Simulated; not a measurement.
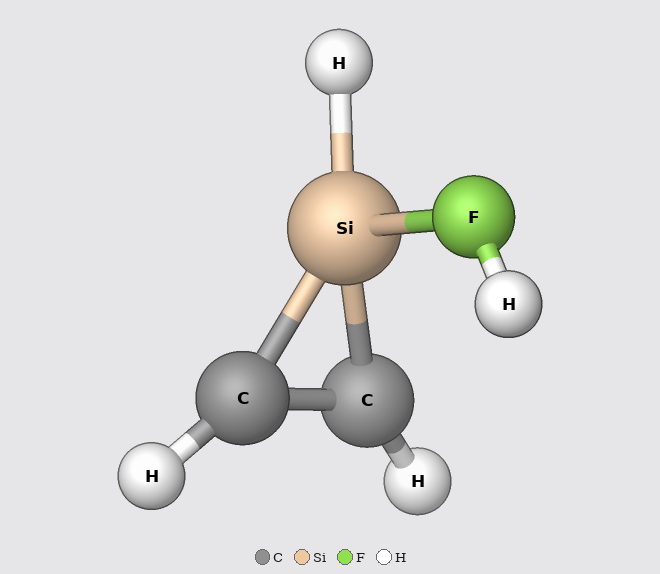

State: charge +1, singlet. Computed geometry: PBE0-D4/def2-TZVP optimisation. No frequency run is at hand to confirm it as a minimum. Level of theory: RKS r2SCAN-D4/def2-TZVPP.

What does the calculation give?

The species is C2H4FSi(+).
- dispersion correction: −2.6 kJ/mol

Time and hardware: a run of the r2SCAN-D4/def2-TZVPP calculation behind this (8 atoms in its input) took 4.3 s of wall time on 2 threads of Arm Neoverse V1. The host was shared with other jobs. The program was a development build.
